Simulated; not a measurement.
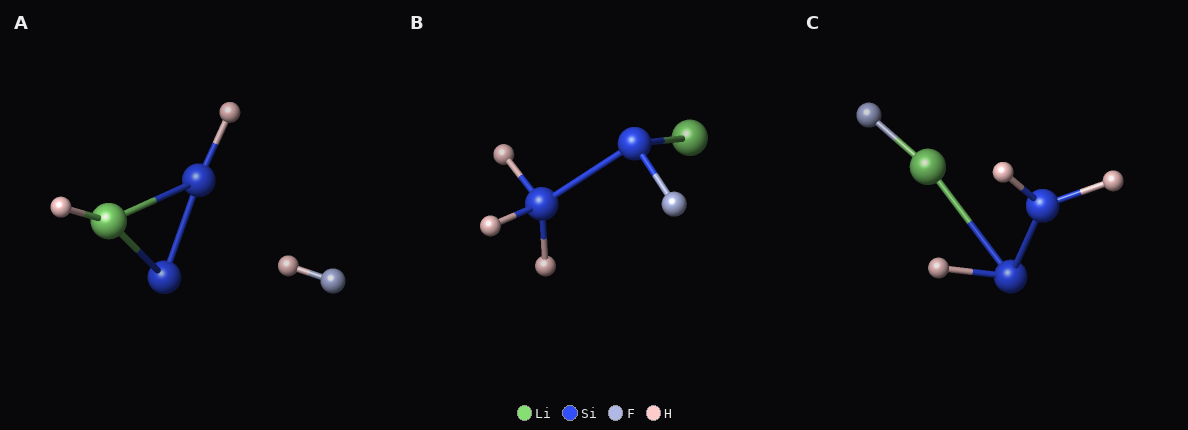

3 stationary structures of one formula. Charge −1, singlet. Geometries: PBE0-D4/def2-TZVPD. Electronic energies: PBE0-D4/def2-TZVPPD, without zero-point energy. No frequency run is at hand to confirm each as a minimum. Each is one conformer, not always the lowest.

**Which structure is the most stable?**

C is lowest (C1); B lies 1.059 eV above it (C1), A lies 2.921 eV above it (C1).

Cost: 3 timed runs behind this (PBE0-D4/def2-TZVPPD; inputs of 7 atoms) needed 4.1 to 5.5 s of wall time each, on 2 threads of Arm Neoverse V1. The hosts were shared, and the program was a development build.
